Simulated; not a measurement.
# Two runs on C2H5BSi

System: C2H5BSi.
Method of run A: RKS PBE-D4/def2-TZVPP.

The geometry comes from this level: PBE0-D4/def2-TZVP. Text and figures count atoms from 1; the logs count them from 0 in places.

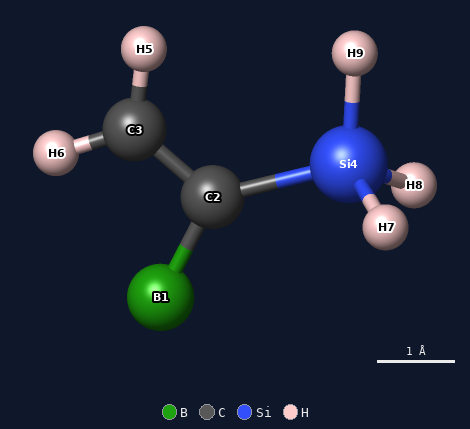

Figure 1. The structure (ball-and-stick view, seen at a tilt; atoms are numbered from 1 in the order of the input). Bond lengths as drawn: B–C 1.53 Å, C–C 1.35 Å, C–H 1.09 Å, C–Si 1.86 Å and H–Si 1.48 to 1.49 Å.

Input, run A:
```yaml
crystal:
  periodic: [false, false, false]
  atoms:
    - {symbol: B, position_ang: [1.412477, -0.260714, -1.622790]}
    - {symbol: C, position_ang: [0.482284, 0.016428, -0.441244]}
    - {symbol: C, position_ang: [1.047367, 1.080696, 0.159444]}
    - {symbol: Si, position_ang: [-1.077151, -0.815179, 0.152959]}
    - {symbol: H, position_ang: [0.641422, 1.554249, 1.052045]}
    - {symbol: H, position_ang: [1.964197, 1.529801, -0.232635]}
    - {symbol: H, position_ang: [-2.111763, -0.757385, -0.910000]}
    - {symbol: H, position_ang: [-0.795583, -2.237009, 0.473531]}
    - {symbol: H, position_ang: [-1.563270, -0.110887, 1.368682]}
basis:
  gaussian: {orbitals: def2-TZVPP}
hamiltonian: {xc: pbe, dispersion: d4}
```

Launched with:
```bash
dft run in.yaml --threads 2 --pin off --events-out ev --progress --plain --max-ram 4352MiB
```

Hardware: 2 threads of Arm Neoverse V1, 95 GiB of memory available, shared host.

Output (run A):
```
Functional definition: PBE
  parameter kappa = 0.804
  parameter beta = 0.06672455060314922
  exchange = pbe_x(kappa = kappa, mu = beta*pi^2/3)
  correlation = pbe_c(beta = beta)
1112 factors; their error is unknown
mean field evaluation 1: about -10689.2630 eV, gradient 5.9e1 eV
mean field evaluation 2: about -10664.8501 eV, gradient 1.1e2 eV
mean field evaluation 4: about -10696.8854 eV, gradient 1.9e1 eV
mean field evaluation 8: about -10697.9943 eV, gradient 2.6e-1 eV
mean field evaluation 16: about -10697.9658 eV, gradient 3.2e-4 eV
mean field -10697.96580732 eV, -393.1429920772 hartree, gradient 6.1e-5 eV, S^2 0.000000; 0 other end points of the search recorded, 0 dependent functions left out
reference -10697.96585177 eV, -393.1429937109 hartree; 18, 18 occupied and 187, 187 virtual orbitals, 1112 factors
Total energy: -10698.16665459 eV, -393.1503730783 hartree
```

The input of run B differs as follows (lines with − go, lines with + come):
```diff
-    - {symbol: B, position_ang: [1.412477, -0.260714, -1.622790]}
-    - {symbol: C, position_ang: [0.482284, 0.016428, -0.441244]}
-    - {symbol: C, position_ang: [1.047367, 1.080696, 0.159444]}
-    - {symbol: Si, position_ang: [-1.077151, -0.815179, 0.152959]}
-    - {symbol: H, position_ang: [0.641422, 1.554249, 1.052045]}
-    - {symbol: H, position_ang: [1.964197, 1.529801, -0.232635]}
-    - {symbol: H, position_ang: [-2.111763, -0.757385, -0.910000]}
-    - {symbol: H, position_ang: [-0.795583, -2.237009, 0.473531]}
-    - {symbol: H, position_ang: [-1.563270, -0.110887, 1.368682]}
+    - {symbol: B, position_ang: [1.104521, 1.118659, 1.290596]}
+    - {symbol: C, position_ang: [0.144944, 0.338331, 0.474272]}
+    - {symbol: C, position_ang: [1.023555, 1.148593, -0.163492]}
+    - {symbol: Si, position_ang: [-1.239566, -0.847316, 0.165923]}
+    - {symbol: H, position_ang: [1.553595, 1.437988, 2.335778]}
+    - {symbol: H, position_ang: [1.253957, 1.420193, -1.185268]}
+    - {symbol: H, position_ang: [-1.523797, -0.994007, -1.285908]}
+    - {symbol: H, position_ang: [-0.866174, -2.168835, 0.731032]}
+    - {symbol: H, position_ang: [-2.454862, -0.345959, 0.856486]}
```

What does this change do to the results?

With the same method and basis, run B lies 55.9 kcal/mol lower.

Output (run B):
```
Functional definition: PBE
  parameter kappa = 0.804
  parameter beta = 0.06672455060314922
  exchange = pbe_x(kappa = kappa, mu = beta*pi^2/3)
  correlation = pbe_c(beta = beta)
1112 factors; their error is unknown
mean field evaluation 1: about -10691.0266 eV, gradient 6.0e1 eV
mean field evaluation 2: about -10670.1420 eV, gradient 1.0e2 eV
mean field evaluation 4: about -10700.3254 eV, gradient 6.6e0 eV
mean field evaluation 8: about -10700.4501 eV, gradient 2.8e-1 eV
mean field evaluation 16: about -10700.4215 eV, gradient 1.5e-4 eV
mean field -10700.42146183 eV, -393.2332357160 hartree, gradient 3.3e-5 eV, S^2 0.000000; 0 other end points of the search recorded, 0 dependent functions left out
reference -10700.42150898 eV, -393.2332374489 hartree; 18, 18 occupied and 187, 187 virtual orbitals, 1112 factors
Total energy: -10700.59175456 eV, -393.2394938587 hartree
```

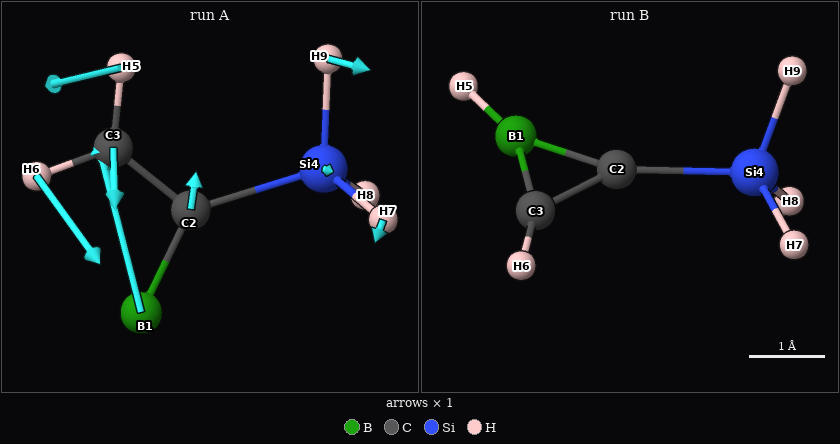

Figure 2. The two input geometries at one scale (ball-and-stick view, seen at a tilt). The teal arrows on the first give the shifts of the atoms after the best rigid fit, at true length. The atom that moves furthest after the best rigid fit is B1 (2.46 Å). By element the largest moves are B 2.46 Å, H 1.83 Å, C 0.91 Å, Si 0.18 Å. Among the contacts that change: B1–H5 3.323 → 1.182 Å, C3–H5 1.089 → 2.571 Å, B1–C3 2.260 → 1.457 Å, B1–C2 1.529 → 1.482 Å.

The two runs side by side:

```csv
quantity,run A,run B
outcome,converged,converged
total energy (hartree),−393.150373,−393.239494
basis functions,205,205
wall time (shared host),3.3 s,2.7 s
```
